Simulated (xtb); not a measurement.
Run report: C2H9AsGeS, geometry relaxation (part 1 of 5)

System: C2H9AsGeS, SMILES C[S][GeH]([CH3])[AsH2].
Method: GFN2-xTB (xtb 6.7.1).

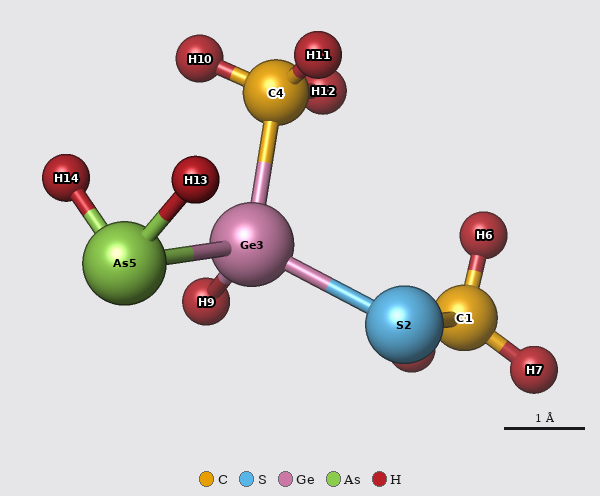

The input geometry (ball-and-stick view, seen at a tilt; atoms are numbered from 1 in the order of the input). Sticks mark near contacts.

### Input (struc.xyz)
```
14
C2H9AsGeS
C     -1.93928000     0.97528000     1.37758000
S     -0.14202000     1.37844000     1.37509000
Ge     0.48314000     0.41058000    -0.48506000
C      0.19768000    -1.56756000    -0.37290000
As     2.82747000     1.04161000    -1.15588000
H     -2.04421000    -0.08695000     1.54273000
H     -2.41451000     1.57559000     2.14738000
H     -2.37816000     1.26024000     0.47103000
H     -0.56104000     0.91871000    -1.55292000
H      0.40646000    -1.99370000    -1.34857000
H      0.71782000    -1.93035000     0.41757000
H     -0.93874000    -1.78694000    -0.24831000
H      3.32150000     0.10149000    -0.00510000
H      2.71246000    -0.09478000    -2.06232000
```

Machine: 1 thread of Intel Xeon @ 2.50GHz (Skylake/Cascade Lake), 189 GiB of memory available, shared host.

Launch command:
```bash
xtb struc.xyz --ohess vtight --gfn 2 > struc.out
```

### What the program printed
```
* xtb version 6.7.1
   ID    Z sym.   atoms
    1    6 C      1, 4
    2   16 S      2
    3   32 Ge     3
    4   33 As     5
    5    1 H      6-14

           -------------------------------------------------
          |                Calculation Setup                |
           -------------------------------------------------

          program call               : xtb struc.xyz --ohess vtight --gfn 2
          coordinate file            : struc.xyz
          omp threads                :                     1

           -------------------------------------------------
          |                 G F N 2 - x T B                 |
           -------------------------------------------------

      * Hamiltonian:
        H0-scaling (s, p, d)           1.850000    2.230000    2.230000
        zeta-weighting                 0.500000
      * Dispersion:
        s8                             2.700000
        a1                             0.520000
        a2                             5.000000
        s9                             5.000000
      * Repulsion:
        kExp                           1.500000    1.000000
        rExp                           1.000000
      * Coulomb:
        alpha                          2.000000
        third order                    shell-resolved
        anisotropic                    true
        a3                             3.000000
        a5                             4.000000
        cn-shift                       1.200000
        cn-exp                         4.000000
        max-rad                        5.000000

          ...................................................
          :                      SETUP                      :
          :.................................................:
          :  # basis functions                  47          :
          :  # atomic orbitals                  44          :
          :  # shells                           22          :
          :  # electrons                        32          :
          :  max. iterations                   250          :
          :  Hamiltonian                  GFN2-xTB          :
          :  restarted?                      false          :
          :  GBSA solvation                  false          :
          :  PC potential                    false          :
          :  electronic temp.          300.0000000     K    :
          :  accuracy                    1.0000000          :
          :  -> integral cutoff          0.2500000E+02      :
          :  -> integral neglect         0.1000000E-07      :
          :  -> SCF convergence          0.1000000E-05 Eh   :
          :  -> wf. convergence          0.1000000E-03 e    :
          :  Broyden damping             0.4000000          :
          :  net charge                          0          :
          :  unpaired electrons                  0          :
          ...................................................

 iter      E             dE          RMSdq      gap      omega  full diag
   1    -16.4017042 -0.164017E+02  0.731E+00    3.87       0.0  T
   2    -16.2159520  0.185752E+00  0.844E+00    4.10       1.0  T
   3    -16.5526351 -0.336683E+00  0.379E+00    3.97       1.0  T
   4    -16.5554222 -0.278710E-02  0.183E+00    3.75       1.0  T
   5    -16.5652052 -0.978298E-02  0.641E-01    3.81       1.0  T
   6    -16.5631313  0.207393E-02  0.904E-01    3.89       1.0  T
   7    -16.5649959 -0.186465E-02  0.377E-01    3.85       1.0  T
   8    -16.5654356 -0.439679E-03  0.910E-02    3.85       1.0  T
   9    -16.5654440 -0.837543E-05  0.327E-02    3.85       1.0  T
  10    -16.5654445 -0.488098E-06  0.109E-02    3.85       2.5  T
  11    -16.5654445 -0.473900E-07  0.197E-03    3.85      13.6  T
  12    -16.5654445 -0.722107E-09  0.126E-03    3.85      21.2  T
  13    -16.5654445 -0.165033E-08  0.496E-04    3.85      53.9  T
  14    -16.5654445 -0.218954E-10  0.272E-04    3.85      98.2  T

   *** convergence criteria satisfied after 14 iterations ***

         #    Occupation            Energy/Eh            Energy/eV
      -------------------------------------------------------------
         1        2.0000           -0.6960134             -18.9395
       ...           ...                  ...                  ...
        10        2.0000           -0.4676292             -12.7248
        11        2.0000           -0.4524943             -12.3130
        12        2.0000           -0.4340200             -11.8103
        13        2.0000           -0.4227644             -11.5040
        14        2.0000           -0.4071254             -11.0784
        15        2.0000           -0.3871572             -10.5351
        16        2.0000           -0.3594923              -9.7823 (HOMO)
        17                         -0.2181185              -5.9353 (LUMO)
        18                         -0.1923771              -5.2348
        19                         -0.1812912              -4.9332
        20                         -0.1225784              -3.3355
        21                         -0.1044807              -2.8431
       ...                                ...                  ...
        44                          1.3856938              37.7066
      -------------------------------------------------------------
                  HL-Gap            0.1413738 Eh            3.8470 eV
             Fermi-level           -0.2888054 Eh           -7.8588 eV

 SCC (total)                   0 d,  0 h,  0 min,  0.026 sec
 SCC setup                      ...        0 min,  0.000 sec (  0.682%)
 Dispersion                     ...        0 min,  0.000 sec (  0.439%)
 classical contributions        ...        0 min,  0.000 sec (  0.136%)
 integral evaluation            ...        0 min,  0.003 sec ( 13.178%)
 iterations                     ...        0 min,  0.014 sec ( 54.106%)
 molecular gradient             ...        0 min,  0.008 sec ( 30.479%)
 printout                       ...        0 min,  0.000 sec (  0.891%)

         :::::::::::::::::::::::::::::::::::::::::::::::::::::
         ::                     SUMMARY                     ::
         :::::::::::::::::::::::::::::::::::::::::::::::::::::
         :: total energy             -16.416931725151 Eh    ::
         :: gradient norm              0.120237724497 Eh/a0 ::
         :: HOMO-LUMO gap              3.846977894282 eV    ::
         ::.................................................::
         :: SCC energy               -16.565412316414 Eh    ::
         :: -> isotropic ES           -0.000867920783 Eh    ::
         :: -> anisotropic ES          0.001223022912 Eh    ::
         :: -> anisotropic XC          0.009421847977 Eh    ::
         :: -> dispersion             -0.010859406572 Eh    ::
         :: repulsion energy           0.148480591263 Eh    ::
         :: add. restraining           0.000000000000 Eh    ::
         :: total charge               0.000000000000 e     ::
         :::::::::::::::::::::::::::::::::::::::::::::::::::::

      -----------------------------------------------------------
     |                   =====================                   |
     |                        A N C O P T                        |
     |                   =====================                   |
     |               Approximate Normal Coordinate               |
     |                Rational Function Optimizer                |
      -----------------------------------------------------------
      -----------------------------------------------------------
     |                   =====================                   |
     |                        A N C O P T                        |
     |                   =====================                   |
     |               Approximate Normal Coordinate               |
     |                Rational Function Optimizer                |
      -----------------------------------------------------------

          ...................................................
          :                      SETUP                      :
          :.................................................:
          :   optimization level         verytight          :
          :   max. optcycles                   280          :
          :   ANC micro-cycles                  20          :
          :   degrees of freedom                36          :
          :.................................................:
          :   RF solver                   davidson          :
          :   write xtbopt.log                true          :
          :   linear?                        false          :
          :   energy convergence         0.1000000E-06 Eh   :
          :   grad. convergence          0.2000000E-03 Eh/α :
          :   maxmium RF displ.          1.0000000          :
          :   Hlow (freq-cutoff)         0.1000000E-01      :
          :   Hmax (freq-cutoff)         5.0000000          :
          :   S6 in model hess.         20.0000000          :
          ...................................................

generating ANC from exact Hessian ...
Using Lindh-Hessian (1995)
 Shifting diagonal of input Hessian by    1.0428180189537044E-002
 Lowest  eigenvalues of input Hessian
    0.010000    0.010188    0.000000    0.000000    0.000000    0.000000
    0.000000    0.000000    0.010717    0.010924    0.011190    0.011486
    0.011859    0.012355    0.012517    0.013683    0.014984    0.015303
 Highest eigenvalues
    0.711682    0.953934    0.984632    1.146310    1.211352    1.302329

........................................................................
.............................. CYCLE    1 ..............................
........................................................................

 iter      E             dE          RMSdq      gap      omega  full diag
   1    -16.5654445 -0.165654E+02  0.410E-05    3.85       0.0  T
   2    -16.5654445  0.142109E-12  0.657E-05    3.85     406.7  T
   3    -16.5654445 -0.508393E-11  0.319E-05    3.85     837.5  T
     SCC iter.                  ...        0 min,  0.004 sec
     gradient                   ...        0 min,  0.008 sec
 * total energy  :   -16.4169317 Eh     change       -0.1050928E-09 Eh
   gradient norm :     0.1202083 Eh/α   predicted     0.0000000E+00 (-100.00%)
   displ. norm   :     0.3600012 α      lambda       -0.2273419E-01
   maximum displ.:     0.1450886 α      in ANC's #14, #16, #20, ...

........................................................................
.............................. CYCLE    2 ..............................
........................................................................

 iter      E             dE          RMSdq      gap      omega  full diag
   1    -16.5649108 -0.165649E+02  0.125E+00    4.35       0.0  T
   2    -16.5651963 -0.285450E-03  0.768E-01    4.22       1.0  T
   3    -16.5648581  0.338208E-03  0.359E-01    4.21       1.0  T
   4    -16.5642372  0.620898E-03  0.448E-01    4.18       1.0  T
   5    -16.5652789 -0.104173E-02  0.118E-01    4.17       1.0  T
   6    -16.5653253 -0.464454E-04  0.487E-02    4.18       1.0  T
   7    -16.5653260 -0.643093E-06  0.313E-02    4.18       1.0  T
   8    -16.5653263 -0.323708E-06  0.612E-03    4.18       4.4  T
   9    -16.5653263 -0.699346E-08  0.266E-03    4.18      10.0  T
  10    -16.5653263 -0.122593E-07  0.124E-03    4.18      21.5  T
  11    -16.5653263 -0.144423E-08  0.689E-04    4.18      38.8  T
  12    -16.5653263 -0.420400E-09  0.209E-04    4.18     128.0  T
     SCC iter.                  ...        0 min,  0.013 sec
     gradient                   ...        0 min,  0.009 sec
 * total energy  :   -16.4270919 Eh     change       -0.1016019E-01 Eh
   gradient norm :     0.0511746 Eh/α   predicted    -0.1284029E-01 (  26.38%)
   displ. norm   :     0.3370891 α      lambda       -0.1220628E-01
   maximum displ.:     0.1973224 α      in ANC's #16, #17, #6, ...

........................................................................
.............................. CYCLE    3 ..............................
........................................................................

 iter      E             dE          RMSdq      gap      omega  full diag
   1    -16.5625393 -0.165625E+02  0.130E+00    3.73       0.0  T
   2    -16.5629498 -0.410560E-03  0.676E-01    3.84       1.0  T
   3    -16.5629580 -0.819395E-05  0.372E-01    3.83       1.0  T
   4    -16.5627376  0.220437E-03  0.250E-01    3.85       1.0  T
   5    -16.5629558 -0.218215E-03  0.173E-01    3.85       1.0  T
   6    -16.5630822 -0.126446E-03  0.284E-02    3.85       1.0  T
   7    -16.5630827 -0.423041E-06  0.196E-02    3.85       1.4  T
   8    -16.5630830 -0.352193E-06  0.633E-03    3.85       4.2  T
   9    -16.5630831 -0.362945E-07  0.295E-03    3.85       9.1  T
  10    -16.5630831 -0.103536E-07  0.497E-04    3.85      53.7  T
  11    -16.5630831 -0.429665E-10  0.213E-04    3.85     125.4  T
     SCC iter.                  ...        0 min,  0.011 sec
     gradient                   ...        0 min,  0.008 sec
 * total energy  :   -16.4285819 Eh     change       -0.1489947E-02 Eh
   gradient norm :     0.0358662 Eh/α   predicted    -0.6796635E-02 ( 356.17%)
   displ. norm   :     0.1871000 α      lambda       -0.4160774E-02
   maximum displ.:     0.0993561 α      in ANC's #16, #11, #17, ...

........................................................................
.............................. CYCLE    4 ..............................
........................................................................

 iter      E             dE          RMSdq      gap      omega  full diag
   1    -16.5668022 -0.165668E+02  0.592E-01    4.07       0.0  T
   2    -16.5669131 -0.110846E-03  0.308E-01    4.00       1.0  T
   3    -16.5669230 -0.992988E-05  0.154E-01    4.01       1.0  T
   4    -16.5668771  0.459109E-04  0.111E-01    4.00       1.0  T
   5    -16.5669012 -0.240708E-04  0.109E-01    4.00       1.0  T
   6    -16.5669422 -0.410755E-04  0.198E-02    4.00       1.3  T
   7    -16.5669424 -0.176218E-06  0.655E-03    4.01       4.1  T
   8    -16.5669425 -0.112531E-06  0.246E-03    4.01      10.9  T
   9    -16.5669425 -0.219592E-08  0.135E-03    4.01      19.8  T
  10    -16.5669425 -0.493024E-09  0.282E-04    4.01      94.7  T
  11    -16.5669425 -0.219167E-10  0.813E-05    4.01     328.6  T
     SCC iter.                  ...        0 min,  0.012 sec
     gradient                   ...        0 min,  0.009 sec
 * total energy  :   -16.4306324 Eh     change       -0.2050490E-02 Eh
   gradient norm :     0.0072858 Eh/α   predicted    -0.2153213E-02 (   5.01%)
   displ. norm   :     0.2068730 α      lambda       -0.9389192E-03
   maximum displ.:     0.1331642 α      in ANC's #11, #6, #7, ...

........................................................................
.............................. CYCLE    5 ..............................
........................................................................

 iter      E             dE          RMSdq      gap      omega  full diag
   1    -16.5677844 -0.165678E+02  0.608E-01    4.23       0.0  T
   2    -16.5677318  0.526125E-04  0.427E-01    4.28       1.0  T
   3    -16.5676683  0.635620E-04  0.275E-01    4.28       1.0  T
   4    -16.5674909  0.177400E-03  0.335E-01    4.28       1.0  T
   5    -16.5679183 -0.427476E-03  0.912E-02    4.28       1.0  T
   6    -16.5679245 -0.613779E-05  0.410E-02    4.28       1.0  T
   7    -16.5679274 -0.295686E-05  0.111E-02    4.28       2.4  T
   8    -16.5679276 -0.127781E-06  0.357E-03    4.28       7.5  T
   9    -16.5679276 -0.929695E-08  0.209E-03    4.28      12.8  T
  10    -16.5679276 -0.507731E-08  0.672E-04    4.28      39.8  T
  11    -16.5679276 -0.555644E-10  0.387E-04    4.28      69.0  T
     SCC iter.                  ...        0 min,  0.014 sec
     gradient                   ...        0 min,  0.009 sec
 * total energy  :   -16.4303236 Eh     change        0.3087030E-03 Eh
   gradient norm :     0.0136330 Eh/α   predicted    -0.4895505E-03 (-258.58%)
   displ. norm   :     0.1230911 α      lambda       -0.1045999E-02
   maximum displ.:     0.0821834 α      in ANC's #11, #6, #14, ...

........................................................................
.............................. CYCLE    6 ..............................
........................................................................
```

Time and hardware: the xtb run behind this (14 atoms in its input) needed 2.3 s of wall time on one thread of Intel Xeon at 2.5 GHz (Skylake/Cascade Lake). The machine was shared with other jobs.
